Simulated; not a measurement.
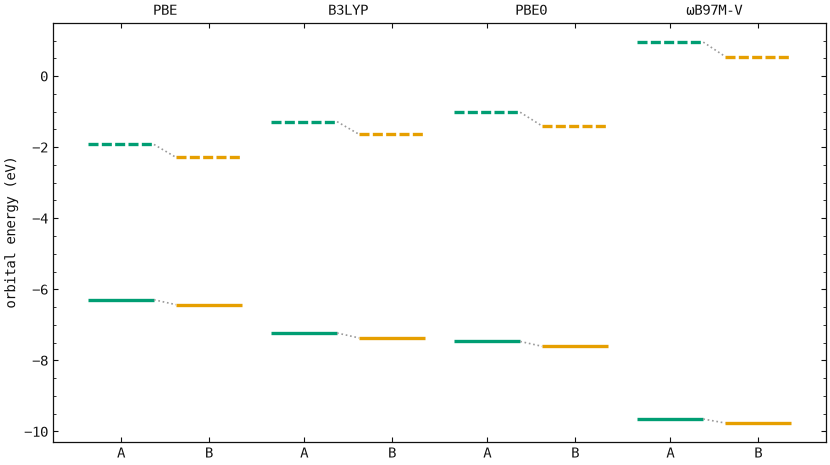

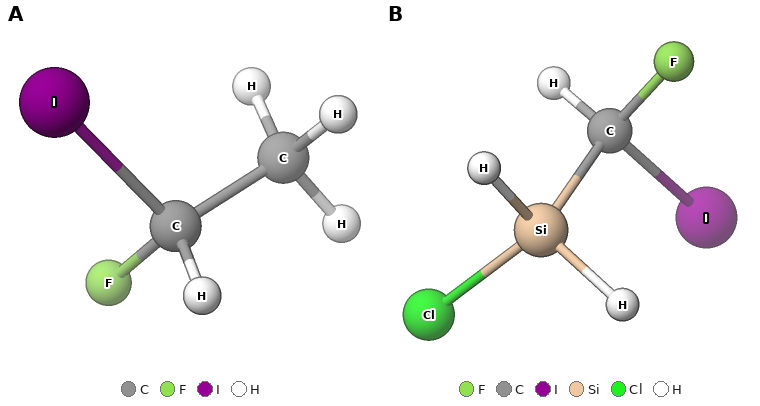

One change: A, C₂H₄FI (SMILES C[C@H](F)I), becomes B, CH₃ClFISi (SMILES F[C@@H](I)[SiH2]Cl). CH₃ on C is replaced by SiH₂Cl (bound through Si). HOMO (solid) and LUMO (dashed) computed in def2-TZVPP at PBE0-D4/def2-TZVP geometries, both minima by their frequencies, gas phase. Empty levels above zero depend strongly on the basis.

What does the change do to HOMO and LUMO?

PBE: the HOMO falls by 0.14 eV, the LUMO falls by 0.36 eV, and the separation goes from 4.37 to 4.15 eV. B3LYP: the HOMO falls by 0.14 eV, the LUMO falls by 0.36 eV, and the separation goes from 5.95 to 5.73 eV. PBE0: the HOMO falls by 0.14 eV, the LUMO falls by 0.39 eV, and the separation goes from 6.45 to 6.20 eV. ωB97M-V: the HOMO falls by 0.11 eV, the LUMO falls by 0.41 eV, and the separation goes from 10.60 to 10.31 eV.

Do the functionals agree on the effect?

They agree on the direction for both levels; the HOMO shift lies between −0.14 and −0.11 eV and the LUMO shift between −0.41 and −0.36 eV, while the separations themselves differ by up to 6.2 eV between functionals.

Note: core potentials past krypton; spin-orbit coupling is left out, and with I it can shift these values; one conformer of each flexible molecule.
